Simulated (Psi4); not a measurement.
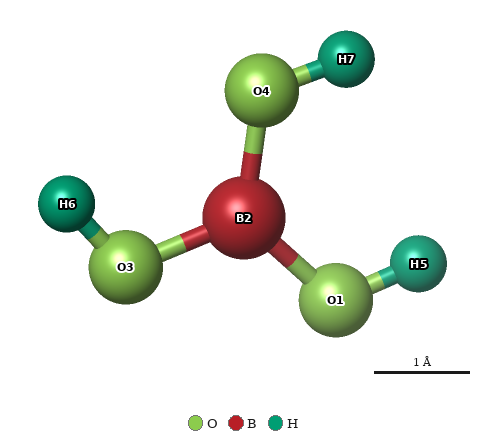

*The input geometry (ball-and-stick view, seen at a tilt; atoms are numbered from 1 in the order of the input).*

# Single-point calculation, with input and output: BH$_{3}$O$_{3}$

BH$_{3}$O$_{3}$, computed with B3LYP/cc-pVTZ, RKS (Psi4 1.11).

The run did not end well. The geometry comes from this level: PBE0-D4/def2-TZVP.

**Input file (calc.py)**
```python
import psi4

psi4.set_memory('1600 MB')
psi4.set_num_threads(1)
psi4.core.set_output_file('output.dat', False)

mol = psi4.geometry("""
0 1
O     -1.109700     0.802600     0.321900
B     -0.012200    -0.006800     0.228700
O      0.501200    -0.469300     1.400100
O      0.600700    -0.381300    -0.945400
H     -1.457400     1.118600    -0.511500
H      1.266800    -1.028200     1.254500
H      0.210500    -0.035700    -1.748300
units angstrom
symmetry c1
""")

options = {'basis': 'cc-pVTZ', 'scf_type': 'df', 'diis': False, 'scf_initial_accelerator': 'none', 'maxiter': 80}
psi4.set_options(options)

result = psi4.energy("b3lyp")
print(f'b3lyp energy: {result:.10f} Eh')
```

Command:
```bash
python calc.py
```

**The program's output**
```
=> Loading Basis Set <=

    Name: CC-PVTZ
    Role: ORBITAL
    Keyword: BASIS

         ---------------------------------------------------------
                                   SCF
                              RKS Reference
                        1 Threads,   1525 MiB Core
         ---------------------------------------------------------

  ==> Geometry <==

    Molecular point group: c1
    Full point group: C1

    Geometry (in Angstrom), charge = 0, multiplicity = 1:

       Center              X                  Y                   Z               Mass
    ------------   -----------------  -----------------  -----------------  -----------------
         O           -1.105845958035     0.815297881085     0.097345529659    15.994914619570
         B           -0.008345958035     0.005897881085     0.004145529659    11.009305360000
         O            0.505054041965    -0.456602118915     1.175545529659    15.994914619570
         O            0.604554041965    -0.368602118915    -1.169954470341    15.994914619570
         H           -1.453545958035     1.131297881085    -0.736054470341     1.007825032230
         H            1.270654041965    -1.015502118915     1.029945529659     1.007825032230
         H            0.214354041965    -0.023002118915    -1.972854470341     1.007825032230

  Running in c1 symmetry.

  Rotational constants: A =      0.33827  B =      0.32662  C =      0.16617 [cm^-1]
  Rotational constants: A =  10141.16790  B =   9791.91680  C =   4981.74135 [MHz]
  Nuclear repulsion =  116.229634474461250

  Charge       = 0
  Multiplicity = 1
  Electrons    = 32
  Nalpha       = 16
  Nbeta        = 16

  ==> Algorithm <==

  SCF Algorithm Type is DF.
  DIIS disabled.
  MOM disabled.
  Fractional occupation disabled.
  Guess Type is SAD.
  Energy threshold   = 1.00e-06
  Density threshold  = 1.00e-06
  Integral threshold = 1.00e-12

  ==> Primary Basis <==

  Basis Set: CC-PVTZ
    Blend: CC-PVTZ
    Number of shells: 58
    Number of basis functions: 162
    Number of Cartesian functions: 185
    Spherical Harmonics?: true
    Max angular momentum: 3

  ==> DFT Potential <==

   => LibXC <=

    Version 7.1.2

   => Composite Functional: B3LYP <=

    B3LYP Hyb-GGA Exchange-Correlation Functional

    Deriv               =              1
    GGA                 =           TRUE
    Meta                =          FALSE

    Exchange Hybrid     =           TRUE
    MP2 Hybrid          =          FALSE

   => Exchange Functionals <=

    0.0800   Slater exchange
    0.7200         Becke 88

   => Exact (HF) Exchange <=

    0.2000               HF

   => Correlation Functionals <=

    0.1900   Vosko, Wilk & Nusair (VWN5_RPA)
    0.8100   Lee, Yang & Parr

   => LibXC Density Thresholds  <==

    XC_HYB_GGA_XC_B3LYP:  1.00E-15

   => Molecular Quadrature <=

    Radial Scheme          =       TREUTLER
    Pruning Scheme         =           NONE
    Nuclear Scheme         =       TREUTLER

    Blocking Scheme        =         OCTREE
    BS radius alpha        =              1
    Pruning alpha          =              1
    Radial Points          =             75
    Spherical Points       =            302
    Total Points           =         152340
    Total Blocks           =           1202
    Max Points             =            256
    Max Functions          =            162
    Weights Tolerance      =       1.00E-15

   => Loading Basis Set <=

    Name: (CC-PVTZ AUX)
    Role: JKFIT
    Keyword: DF_BASIS_SCF

  ==> Integral Setup <==

  DFHelper Memory: AOs need 0.086 GiB; user supplied 0.559 GiB.
  SCF_SUBTYPE=INCORE selected. In-core MEM_DF algorithm will be used.
  Using in-core AOs.

  ==> MemDFJK: Density-Fitted J/K Matrices <==

    J tasked:                   Yes
    K tasked:                   Yes
    wK tasked:                   No
    Memory [MiB]:               571
    Algorithm:                 Core
    Schwarz Cutoff:           1E-12
    Mask sparsity (%):       0.4268
    Fitting Condition:        1E-10

   => Auxiliary Basis Set <=

  Basis Set: (CC-PVTZ AUX)
    Blend: CC-PVTZ-JKFIT
    Number of shells: 130
    Number of basis functions: 406
    Number of Cartesian functions: 489
    Spherical Harmonics?: true
    Max angular momentum: 4

  Cached 100.0% of DFT collocation blocks in 0.559 [GiB].

  Minimum eigenvalue in the overlap matrix is 9.1539437296E-04.
  Reciprocal condition number of the overlap matrix is 1.5366405477E-04.
    Using symmetric orthogonalization.

  ==> Pre-Iterations <==

  SCF Guess: Superposition of Atomic Densities via on-the-fly atomic UHF (no occupation information).

   -------------------------
    Irrep   Nso     Nmo
   -------------------------
     A        162     162
   -------------------------
    Total     162     162
   -------------------------

  ==> Iterations <==

                           Total Energy        Delta E     RMS |[F,P]|

   @DF-RKS iter SAD:  -251.84180037770338   -2.51842e+02   0.00000e+00
   @DF-RKS iter   1:  -252.15841606871490   -3.16616e-01   7.06172e-03
   @DF-RKS iter   2:  -251.59708591338335    5.61330e-01   1.03579e-02
   @DF-RKS iter   3:  -250.83752390343838    7.59562e-01   1.53394e-02
   @DF-RKS iter   4:  -248.14510568411177    2.69242e+00   1.99721e-02
   @DF-RKS iter   5:  -246.67188718690306    1.47322e+00   2.87964e-02
   @DF-RKS iter   6:  -237.37283882937356    9.29905e+00   2.82119e-02
   @DF-RKS iter   7:  -240.68097103902124   -3.30813e+00   4.14700e-02
   @DF-RKS iter   8:  -230.22598738883531    1.04550e+01   3.04142e-02
   @DF-RKS iter   9:  -237.46218817451097   -7.23620e+00   4.70436e-02
[... 61 lines of further cycles ...]
   @DF-RKS iter  71:  -235.94940622727864   -8.22327e+00   4.95070e-02
   @DF-RKS iter  72:  -227.72613287398354    8.22327e+00   3.10021e-02
   @DF-RKS iter  73:  -235.94940622727890   -8.22327e+00   4.95070e-02
   @DF-RKS iter  74:  -227.72613287398386    8.22327e+00   3.10021e-02
   @DF-RKS iter  75:  -235.94940622727867   -8.22327e+00   4.95070e-02
   @DF-RKS iter  76:  -227.72613287398363    8.22327e+00   3.10021e-02
   @DF-RKS iter  77:  -235.94940622727873   -8.22327e+00   4.95070e-02
   @DF-RKS iter  78:  -227.72613287398369    8.22327e+00   3.10021e-02
   @DF-RKS iter  79:  -235.94940622727884   -8.22327e+00   4.95070e-02
   @DF-RKS iter  80:  -227.72613287398306    8.22327e+00   3.10021e-02

PsiException: Could not converge SCF iterations in 80 iterations.

  Failed to converge.
```

**Outcome**

| quantity | value |
| --- | --- |
| outcome | not converged |
| hardware | 1 thread of Intel Xeon @ 2.50GHz (Skylake/Cascade Lake), 64 GiB of memory available, shared host |
| wall time | 72 s |
| peak memory | 0.84 GiB |

The run did not converge: “psi4.driver.p4util.exceptions.SCFConvergenceError: Could not converge SCF iterations in 80 iterations.” Its last values are not results.
